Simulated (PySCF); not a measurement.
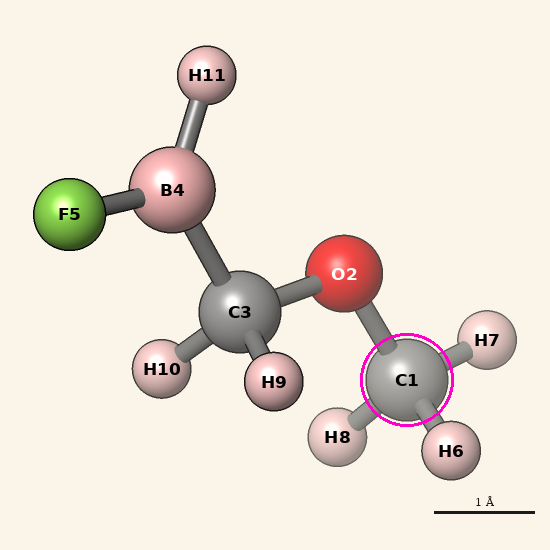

Orthographic view. Atoms fade into the background with distance from the viewer. The geometry was computed by an optimisation with PBE0-D3(BJ)/def2-SVP. No frequency run is at hand to confirm it as a minimum.

Name the neighbours of the circled atom.

Answer. The circled atom is C1; it is bonded to O2, H6, H7, H8.

Which atom is nearest the viewer?

Answer. F5, 1.9 Å in front of the mean position.

Of C3 and H9, which is nearer the viewer?

Answer. H9; the bond to C3 points away from the viewer, so it looks shorter than its 1.12 Å.

Which two atoms are farthest apart in space?

Answer. F5 and H7, 5.66 Å.

Timing: the PBE0-D3(BJ)/def2-SVP geometry optimisation behind this (11 atoms in its input) took 73 s on one thread of Arm Neoverse N1, with a peak memory of 0.4 GiB. The host was shared, so the time is rough.
